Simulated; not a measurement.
# A field across 12 layers of BeS(110)

12 layers of BeS(110) in a weak electric field along the normal (PBE in the unnamed code), with the atoms relaxed in the field. The curve is the change of the local field over that of the applied one, averaged over planes and then over 1.7 Å along z; ticks mark the 14 atomic layers.

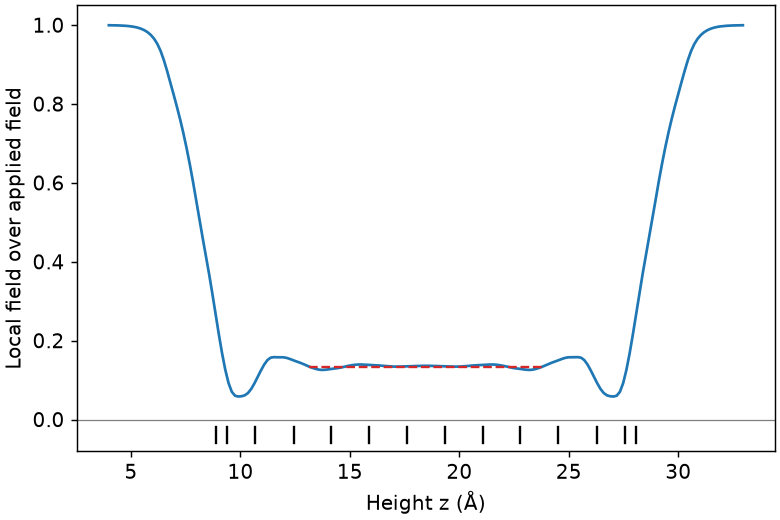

At the edges of the plot the field comes close to the applied one. In the middle it averages 0.13 of the applied field (dashed), whose inverse, about 7.5, is a rough figure for the permittivity of the interior across the layers, from electrons and atoms together.

Values given without a source come from calculations.

Measured cost of this study's runs, whether or not they are used above (unnamed code, relaxation of atoms, PBE, BeS, 24 atoms, k-mesh 8×6×1, cutoff 420 eV): 2 runs, 59 s each, on 8 threads of Arm Neoverse V1, shared host.
